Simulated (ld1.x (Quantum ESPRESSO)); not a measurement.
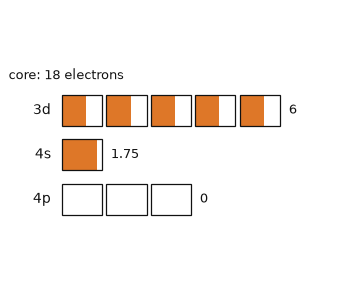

The valence shells of the reference configuration: a box for each of the 2l + 1 orbitals, shaded by the share of the shell that is filled, with the electron count at the right.

**Run report: Fe, pseudopotential generation (part 1 of 2)**

Iron (Fe, Z = 26), core [Ar], reference valence 3d6 4s1.75 4p0 (an ion of charge +0.25), valence charge 8. Computed at this level: ultrasoft potential, PBE, scalar-relativistic, made with ld1.x (Quantum ESPRESSO) 7.5.

## Input
```
 &input
   title='Fe', zed=26., rel=1, dft='PBE', iswitch=3,
   config='[Ar] 3d6 4s1.75 4p0',
   nld=3, rlderiv=3.95, eminld=-3.0, emaxld=5.0, deld=0.02
 /
 &inputp
   pseudotype=3, tm=.true., lloc=-1, rcloc=2.60,
   nlcc=.true., new_core_ps=.true.,
   which_augfun='PSQ', rmatch_augfun=1.25,
   file_pseudopw='Fe.UPF', file_wfcaegen='ae.wfc', file_wfcncgen='nc.wfc', file_beta='beta', file_chi='chi', file_wfcusgen='us.wfc'
 /
6
4S  1  0   1.75   0.00  2.05  2.45  0.0
4S  1  0   0.00   3.90  2.05  2.45  0.0
4P  2  1   0.00   0.00  2.80  3.65  0.0
4P  2  1   0.00   1.50  2.80  3.65  0.0
3D  3  2   6.00   0.00  1.60  1.90  0.0
3D  3  2   0.00  -0.15  1.60  1.90  0.0
 &test
   configts(1)='3d6 4s1.75 4p0'
 /
```

## Input of the test run
```
 &input
   title='Fe', zed=26., rel=1, dft='PBE', iswitch=2,
   config='[Ar] 3d6 4s1.75 4p0'
 /
 &test
   file_pseudo='Fe.UPF', nconf=8,
   configts(1)='3d6 4s1.75 4p0',
   configts(2)='3d6 4s2 4p0',
   configts(3)='3d6 4s1 4p0',
   configts(4)='3d6 4s0 4p0',
   configts(5)='3d6 4s1.5 4p0',
   configts(6)='3d7 4s1 4p0',
   configts(7)='3d6.5 4s1.5 4p0',
   configts(8)='3d6 4s1 4p1'
 /
```

Hardware: 1 CPU thread, shared host.

Run as:
```bash
ld1.x < Fe.in > Fe.out
```

## The program's output
```
     Program LD1 v.7.5
     --------------------------- All-electron run ----------------------------

     Fe
     scalar relativistic calculation

     atomic number is 26.00
     dft =PBE   lsd =0 sic =0 latt =0  beta=0.20 tr2=1.0E-14
     Exchange-correlation= PBE
                           (   1   4   3   4   0   0   0)
     mesh =1191 r(mesh) = 101.18024 a.u. xmin = -7.00 dx = 0.01250
     1 Ry =  13.60569312 eV, c = 137.03599908

     n l     nl                  e(Ry)          e(Ha)          e(eV)
     1 0     1S 1( 2.00)      -514.5578      -257.2789     -7000.9160
     2 0     2S 1( 2.00)       -60.3923       -30.1962      -821.6793
     2 1     2P 1( 6.00)       -51.4792       -25.7396      -700.4100
     3 0     3S 1( 2.00)        -7.0558        -3.5279       -95.9995
     3 1     3P 1( 6.00)        -4.5590        -2.2795       -62.0283
     3 2     3D 1( 6.00)        -0.6964        -0.3482        -9.4755
     4 0     4S 1( 1.75)        -0.5113        -0.2557        -6.9572
     4 1     4P 1( 0.00)        -0.1988        -0.0994        -2.7050

     final scf error:  1.1E-15 reached in  32 iterations

     Etot =   -2544.789901 Ry,   -1272.394950 Ha,  -34623.630453 eV

     Ekin =    2575.233709 Ry,    1287.616854 Ha,   35037.839564 eV
     Encl =   -6081.518629 Ry,   -3040.759314 Ha,  -82743.276183 eV
     Eh   =    1072.496312 Ry,     536.248156 Ha,   14592.055703 eV
     Exc  =    -111.001294 Ry,     -55.500647 Ha,   -1510.249537 eV

     normalization and overlap integrals

     s(1S/1S) =  1.000000  <r> =   0.0585  <r2> =    0.0046  r(max) =   0.0385
     s(2S/2S) =  1.000000  <r> =   0.2669  <r2> =    0.0841  r(max) =   0.2213
     s(2P/2P) =  1.000000  <r> =   0.2355  <r2> =    0.0682  r(max) =   0.1790
     s(3S/3S) =  1.000000  <r> =   0.8107  <r2> =    0.7589  r(max) =   0.6990
     s(3P/3P) =  1.000000  <r> =   0.8578  <r2> =    0.8686  r(max) =   0.7167
     s(3D/3D) =  1.000000  <r> =   1.1340  <r2> =    1.7329  r(max) =   0.7078
     s(4S/4S) =  1.000000  <r> =   2.9073  <r2> =    9.7988  r(max) =   2.3795
     s(4P/4P) =  1.000000  <r> =   4.0689  <r2> =   19.6076  r(max) =   3.1721

     ------------------------ End of All-electron run ------------------------

     --------------------- Generating US pseudopotential ---------------------

      Generating local potential from pseudized AE potential:
      Matching radius rcloc =   2.6000

      Local pseudo, rcloc= 2.630 Estimated cut-off energy=     3.44 Ry

      Computing core charge for nlcc:

       r > 0.88 : true rho core
      Core charge pseudized with two Bessel functions
      Integrated core pseudo-charge :  10.19
      Wfc-us  4S rcutus= 2.440  Estimated cut-off energy=     7.52 Ry
      Wfc-us  4S rcutus= 2.440  Estimated cut-off energy=    17.64 Ry
      Wfc-us  4P rcutus= 3.640  Estimated cut-off energy=     5.77 Ry
      Wfc-us  4P rcutus= 3.640  Estimated cut-off energy=    12.16 Ry
      Wfc-us  3D rcutus= 1.900  Estimated cut-off energy=    32.51 Ry
      Wfc-us  3D rcutus= 1.900  Estimated cut-off energy=    47.79 Ry

     Q pseudized with Bessel functions
     Expected ecutrho=     254.3116 due to l1=  2   l2=  2

     ------------------- End of pseudopotential generation -------------------

     --------------------------- All-electron run ----------------------------

     Fe
     scalar relativistic calculation

     atomic number is 26.00
     dft =PBE   lsd =0 sic =0 latt =0  beta=0.20 tr2=1.0E-14
     Exchange-correlation= PBE
                           (   1   4   3   4   0   0   0)
     mesh =1191 r(mesh) = 101.18024 a.u. xmin = -7.00 dx = 0.01250
     1 Ry =  13.60569312 eV, c = 137.03599908

     n l     nl                  e(Ry)          e(Ha)          e(eV)
     1 0     1S 1( 2.00)      -514.5578      -257.2789     -7000.9160
     2 0     2S 1( 2.00)       -60.3923       -30.1962      -821.6793
     2 1     2P 1( 6.00)       -51.4792       -25.7396      -700.4100
     3 0     3S 1( 2.00)        -7.0558        -3.5279       -95.9995
     3 1     3P 1( 6.00)        -4.5590        -2.2795       -62.0283
     3 2     3D 1( 6.00)        -0.6964        -0.3482        -9.4755
     4 0     4S 1( 1.75)        -0.5113        -0.2557        -6.9572
     4 1     4P 1( 0.00)        -0.1988        -0.0994        -2.7050

     final scf error:  1.1E-15 reached in  32 iterations

     Etot =   -2544.789901 Ry,   -1272.394950 Ha,  -34623.630453 eV

     Ekin =    2575.233709 Ry,    1287.616854 Ha,   35037.839564 eV
     Encl =   -6081.518629 Ry,   -3040.759314 Ha,  -82743.276183 eV
     Eh   =    1072.496312 Ry,     536.248156 Ha,   14592.055703 eV
     Exc  =    -111.001294 Ry,     -55.500647 Ha,   -1510.249537 eV

     normalization and overlap integrals

     s(1S/1S) =  1.000000  <r> =   0.0585  <r2> =    0.0046  r(max) =   0.0385
     s(2S/2S) =  1.000000  <r> =   0.2669  <r2> =    0.0841  r(max) =   0.2213
     s(2P/2P) =  1.000000  <r> =   0.2355  <r2> =    0.0682  r(max) =   0.1790
     s(3S/3S) =  1.000000  <r> =   0.8107  <r2> =    0.7589  r(max) =   0.6990
     s(3P/3P) =  1.000000  <r> =   0.8578  <r2> =    0.8686  r(max) =   0.7167
     s(3D/3D) =  1.000000  <r> =   1.1340  <r2> =    1.7329  r(max) =   0.7078
     s(4S/4S) =  1.000000  <r> =   2.9073  <r2> =    9.7988  r(max) =   2.3795
     s(4P/4P) =  1.000000  <r> =   4.0689  <r2> =   19.6076  r(max) =   3.1721

     ------------------------ End of All-electron run ------------------------

     Computing logarithmic derivative in   3.94786
     Computing logarithmic derivative in   3.94786
     Computing the partial wave expansion
     R is outside the sphere for l=    0 j= 0.00
     R is outside the sphere for l=    0 j= 0.00
     R is outside the sphere for l=    1 j= 0.00
     R is outside the sphere for l=    1 j= 0.00
     R is outside the sphere for l=    2 j= 0.00
     R is outside the sphere for l=    2 j= 0.00

     ---------------------- Testing the pseudopotential ----------------------

     Fe
     scalar relativistic calculation

     atomic number is 26.00   valence charge is  8.00
     dft =PBE   lsd =0 sic =0 latt =0  beta=0.20 tr2=1.0E-14
     mesh =1191 r(mesh) = 101.18024 xmin = -7.00 dx = 0.01250

     n l     nl             e AE (Ry)        e PS (Ry)    De AE-PS (Ry)
     3 2     3D   1( 6.00)       -0.69644       -0.69644        0.00000
     1 0     4S   1( 1.75)       -0.51134       -0.51135        0.00000
     2 1     4P   1( 0.00)       -0.19881       -0.19881        0.00000

     eps = 7.5E-17  iter =  4

     Etot =   -2544.789901 Ry,   -1272.394950 Ha,  -34623.630453 eV
     Etotps =   -63.247135 Ry,     -31.623568 Ha,    -860.521114 eV

     Ekin =      13.044685 Ry,       6.522342 Ha,     177.481975 eV
     Encl =     -82.453482 Ry,     -41.226741 Ha,   -1121.836774 eV
     Ehrt =      39.189566 Ry,      19.594783 Ha,     533.201213 eV
     Ecxc =     -33.063895 Ry,     -16.531948 Ha,    -449.857212 eV
     (Ecc =     -19.987384 Ry,      -9.993692 Ha,    -271.942214 eV)
     Epseu=       0.035991 Ry,       0.017996 Ha,       0.489684 eV

     ---------------------- End of pseudopotential test ----------------------
```

## Output of the test run (extracts)
```
     ---------------------- Testing the pseudopotential ----------------------

     Fe
     scalar relativistic calculation

     atomic number is 26.00   valence charge is  8.00
     dft =PBE   lsd =0 sic =0 latt =0  beta=0.20 tr2=1.0E-14
     mesh =1191 r(mesh) = 101.18024 xmin = -7.00 dx = 0.01250

     n l     nl             e AE (Ry)        e PS (Ry)    De AE-PS (Ry)
     3 2     3D   1( 6.00)       -0.69644       -0.69644        0.00000
     1 0     4S   1( 1.75)       -0.51134       -0.51135        0.00000
     2 1     4P   1( 0.00)       -0.19881       -0.19881        0.00000

     eps = 7.5E-17  iter =  4

     Etot =   -2544.789901 Ry,   -1272.394950 Ha,  -34623.630453 eV
     Etotps =   -63.247135 Ry,     -31.623568 Ha,    -860.521114 eV

     Ekin =      13.044685 Ry,       6.522342 Ha,     177.481975 eV
     Encl =     -82.453482 Ry,     -41.226741 Ha,   -1121.836774 eV
     Ehrt =      39.189566 Ry,      19.594783 Ha,     533.201213 eV
     Ecxc =     -33.063895 Ry,     -16.531948 Ha,    -449.857212 eV
     (Ecc =     -19.987384 Ry,      -9.993692 Ha,    -271.942214 eV)
     Epseu=       0.035991 Ry,       0.017996 Ha,       0.489684 eV

     ---------------------- End of pseudopotential test ----------------------

     ---------------------- Testing the pseudopotential ----------------------

     Fe
     scalar relativistic calculation

     atomic number is 26.00   valence charge is  8.00
     dft =PBE   lsd =0 sic =0 latt =0  beta=0.20 tr2=1.0E-14
     mesh =1191 r(mesh) = 101.18024 xmin = -7.00 dx = 0.01250

     n l     nl             e AE (Ry)        e PS (Ry)    De AE-PS (Ry)
     3 2     3D   1( 6.00)       -0.55159       -0.55182        0.00023
     1 0     4S   1( 2.00)       -0.38894       -0.38892       -0.00002
     2 1     4P   1( 0.00)       -0.09741       -0.09741       -0.00000

     eps = 2.3E-15  iter =  9

     Etot =   -2544.902313 Ry,   -1272.451157 Ha,  -34625.159902 eV
     Etotps =   -63.359558 Ry,     -31.679779 Ha,    -862.050708 eV
     dEtot_ae =      -0.112412 Ry
     dEtot_ps =      -0.112423 Ry,   Delta E=       0.000011 Ry

     Ekin =      13.041570 Ry,       6.520785 Ha,     177.439605 eV
     Encl =     -83.639870 Ry,     -41.819935 Ha,   -1137.978406 eV
     Ehrt =      40.316757 Ry,      20.158379 Ha,     548.537430 eV
     Ecxc =     -33.148349 Ry,     -16.574174 Ha,    -451.006262 eV
     (Ecc =     -19.987384 Ry,      -9.993692 Ha,    -271.942214 eV)
     Epseu=       0.070333 Ry,       0.035166 Ha,       0.956925 eV

     ---------------------- End of pseudopotential test ----------------------

     ---------------------- Testing the pseudopotential ----------------------

     Fe
     scalar relativistic calculation

     atomic number is 26.00   valence charge is  8.00
     dft =PBE   lsd =0 sic =0 latt =0  beta=0.20 tr2=1.0E-14
     mesh =1191 r(mesh) = 101.18024 xmin = -7.00 dx = 0.01250

     n l     nl             e AE (Ry)        e PS (Ry)    De AE-PS (Ry)
     3 2     3D   1( 6.00)       -1.17273       -1.17224       -0.00048
     1 0     4S   1( 1.00)       -0.90612       -0.90619        0.00007
     2 1     4P   1( 0.00)       -0.53939       -0.53949        0.00010

     eps = 3.4E-15  iter =  9

     Etot =   -2544.260749 Ry,   -1272.130374 Ha,  -34616.430970 eV
     Etotps =   -62.717908 Ry,     -31.358954 Ha,    -853.320608 eV
     dEtot_ae =       0.529152 Ry
     dEtot_ps =       0.529227 Ry,   Delta E=      -0.000075 Ry

     Ekin =      13.022195 Ry,       6.511098 Ha,     177.175994 eV
     Encl =     -78.537213 Ry,     -39.268607 Ha,   -1068.553220 eV
     Ehrt =      35.700670 Ry,      17.850335 Ha,     485.732358 eV
     Ecxc =     -32.795737 Ry,     -16.397868 Ha,    -446.208732 eV
     (Ecc =     -19.987384 Ry,      -9.993692 Ha,    -271.942214 eV)
     Epseu=      -0.107823 Ry,      -0.053912 Ha,      -1.467008 eV

     ---------------------- End of pseudopotential test ----------------------

     ---------------------- Testing the pseudopotential ----------------------

     Fe
     scalar relativistic calculation

     atomic number is 26.00   valence charge is  8.00
     dft =PBE   lsd =0 sic =0 latt =0  beta=0.20 tr2=1.0E-14
     mesh =1191 r(mesh) = 101.18024 xmin = -7.00 dx = 0.01250

     n l     nl             e AE (Ry)        e PS (Ry)    De AE-PS (Ry)
     3 2     3D   1( 6.00)       -1.89018       -1.89069        0.00051
     1 0     4S   1( 0.00)       -1.48462       -1.48494        0.00032
     2 1     4P   1( 0.00)       -1.05088       -1.05117        0.00030

     eps = 2.8E-17  iter =  7

     Etot =   -2543.069838 Ry,   -1271.534919 Ha,  -34600.227810 eV
     Etotps =   -61.526729 Ry,     -30.763365 Ha,    -837.113795 eV
     dEtot_ae =       1.720063 Ry
     dEtot_ps =       1.720406 Ry,   Delta E=      -0.000344 Ry

     Ekin =      12.904673 Ry,       6.452336 Ha,     175.577019 eV
     Encl =     -72.603382 Ry,     -36.301691 Ha,    -987.819337 eV
     Ehrt =      30.994433 Ry,      15.497216 Ha,     421.700738 eV
     Ecxc =     -32.423334 Ry,     -16.211667 Ha,    -441.141927 eV
     (Ecc =     -19.987384 Ry,      -9.993692 Ha,    -271.942214 eV)
     Epseu=      -0.399119 Ry,      -0.199559 Ha,      -5.430287 eV

     ---------------------- End of pseudopotential test ----------------------

     ---------------------- Testing the pseudopotential ----------------------

     Fe
     scalar relativistic calculation

     atomic number is 26.00   valence charge is  8.00
     dft =PBE   lsd =0 sic =0 latt =0  beta=0.20 tr2=1.0E-14
     mesh =1191 r(mesh) = 101.18024 xmin = -7.00 dx = 0.01250

     n l     nl             e AE (Ry)        e PS (Ry)    De AE-PS (Ry)
     3 2     3D   1( 6.00)       -0.84863       -0.84842       -0.00021
     1 0     4S   1( 1.50)       -0.63870       -0.63872        0.00002
     2 1     4P   1( 0.00)       -0.30701       -0.30704        0.00002

     eps = 5.4E-15  iter = 10

     Etot =   -2544.646255 Ry,   -1272.323128 Ha,  -34621.676053 eV
     Etotps =   -63.103475 Ry,     -31.551737 Ha,    -858.566511 eV
     dEtot_ae =       0.143646 Ry
     dEtot_ps =       0.143661 Ry,   Delta E=      -0.000015 Ry

     Ekin =      13.042693 Ry,       6.521347 Ha,     177.454882 eV
     Encl =     -81.204442 Ry,     -40.602221 Ha,   -1104.842724 eV
     Ehrt =      38.039830 Ry,      19.019915 Ha,     517.558248 eV
     Ecxc =     -32.976480 Ry,     -16.488240 Ha,    -448.667870 eV
     (Ecc =     -19.987384 Ry,      -9.993692 Ha,    -271.942214 eV)
     Epseu=      -0.005075 Ry,      -0.002537 Ha,      -0.069047 eV

     ---------------------- End of pseudopotential test ----------------------
```

(Continued in part 2.) Outcome of the run: generated.

Time and hardware: the calculation behind this took 2.2 s of wall time on one thread (processor not recorded).
